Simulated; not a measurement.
## Electronic structure of C2FOS (SMILES O=C=C(F)[S]) (doublet) in real space

Input file:

```
crystal:
  periodic: [false, false, false]
  atoms:
    - {symbol: C, position_ang: [-1.091608, -0.597214, 0.388441]}
    - {symbol: C, position_ang: [-0.233732, -0.184584, 1.360100]}
    - {symbol: F, position_ang: [0.136323, -1.061253, 2.295852]}
    - {symbol: O, position_ang: [-1.816309, -0.871857, -0.468592]}
    - {symbol: S, position_ang: [0.247784, 1.394553, 1.245413]}
basis:
  gaussian:
    orbitals: def2-TZVPD
total_charge: 0
magnetization:
  spin_polarized: true
  initial_magnetization: 1
hamiltonian:
  xc: {name: PBE0}
output: {forces: true, orbitals: {seedname: orbitals}}
```

Run with:

```sh
dft run input.yaml --threads 1 --pin off --max-ram 2610MiB --events-out events.jsonl --progress --plain --runs-dir runs
```

Geometry: PBE0-D3(BJ)/def2-SVP.

Theory: isolated molecule in a Gaussian basis; Kohn-Sham density functional theory, functional PBE0.

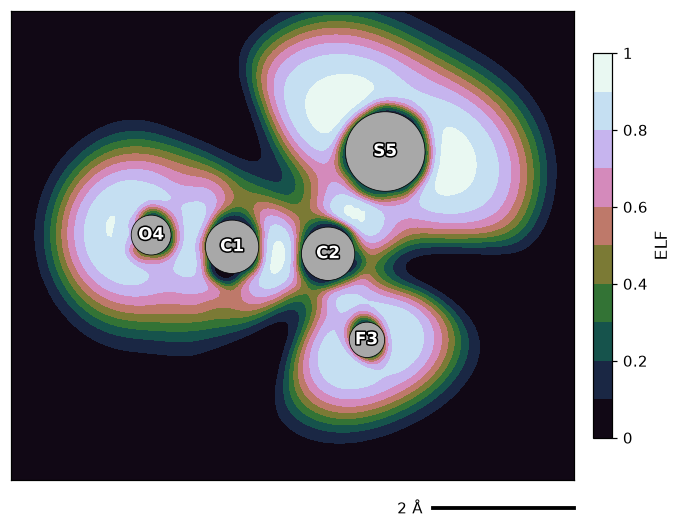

Figure 1. Electron localisation function on the molecular plane. Grey discs cover the atomic cores.

### Describe what can be read from this map.

The plane passes through C, F, O and S nuclei. C–O (1.16 Å): the ELF peaks at about 0.85 between the atoms; a short, multiple covalent bond. C–F (1.33 Å): the ELF peaks at about 0.80 between the atoms; a polar covalent bond. C–C (1.36 Å): the ELF peaks at about 0.90 between the atoms (localised, covalent bonding). C–S (1.65 Å): the ELF peaks at about 0.90 between the atoms, as expected for a covalent bond. The ELF also peaks beside F3, O4 and S5, away from the bonds: non-bonding electrons, paired or unpaired.

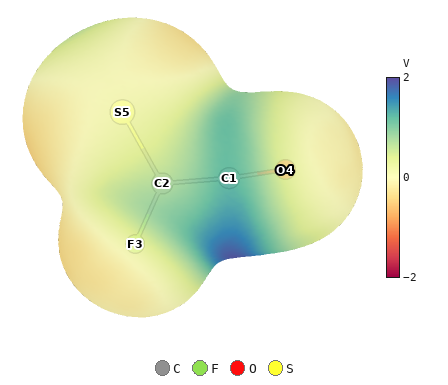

Figure 2. The electrostatic potential painted on the density surface at 0.002 e/bohr³, seen across its widest extent; the colour scale runs from red (negative) to blue (positive).

### Which sites attract a positive test charge, and which a negative one?

A positive charge is drawn to the negative regions and a negative charge to the positive ones. The most negative region (about −0.5 V, or −12 kcal/mol for a unit charge) lies over S5, the most positive (about +1.9 V, or +44 kcal/mol for a unit charge) over C1.

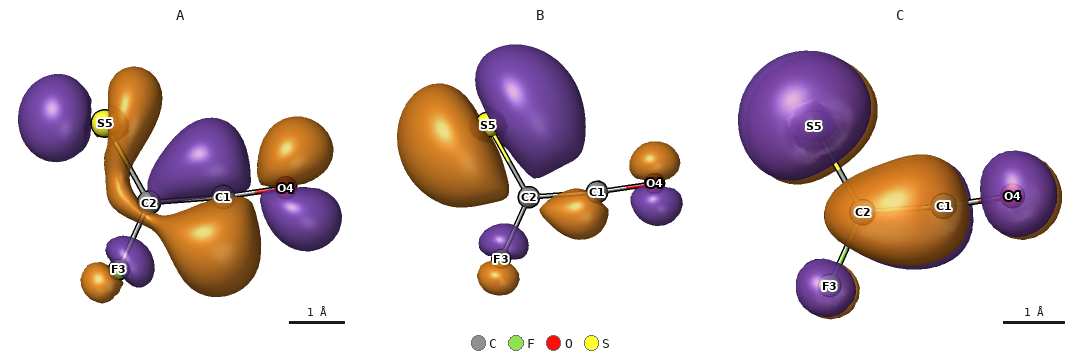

Figure 3. Three frontier orbitals at ±0.1 Å⁻³ᐟ² (orange and purple are the two phases), in no order.

### Which picture is the HOMO−1, the HOMO and the LUMO? All are α orbitals.

B is the HOMO−1 (α) (−8.05 eV). Its weight (Hirshfeld) is mainly on S5 (about 80 %); it is symmetric in the molecular plane (an in-plane orbital: σ, lone-pair or in-plane π type); largely a lone pair of S5. C is the HOMO (α) (−6.72 eV). It lies mainly on S5 (about 45 %), C1 (about 20 %), C2 (about 20 %) and O4 (about 15 %); it changes sign across the molecular plane (π type); π-bonding across C1–C2; π-antibonding (a node) across C1–O4 and C2–S5. A is the LUMO (α) (−2.46 eV). By Hirshfeld shares it lies mainly on C1 (about 45 %), O4 (about 25 %), S5 (about 15 %) and C2 (about 10 %); it is symmetric in the molecular plane (an in-plane orbital: σ, lone-pair or in-plane π type).

### What is the gap between the highest occupied and lowest empty α orbitals?

4.26 eV between the orbital energies.

The run behind this (5 atoms in its input) took 13 s on one thread of Arm Neoverse V2. The host was shared, so the time is rough. The program was a development build.
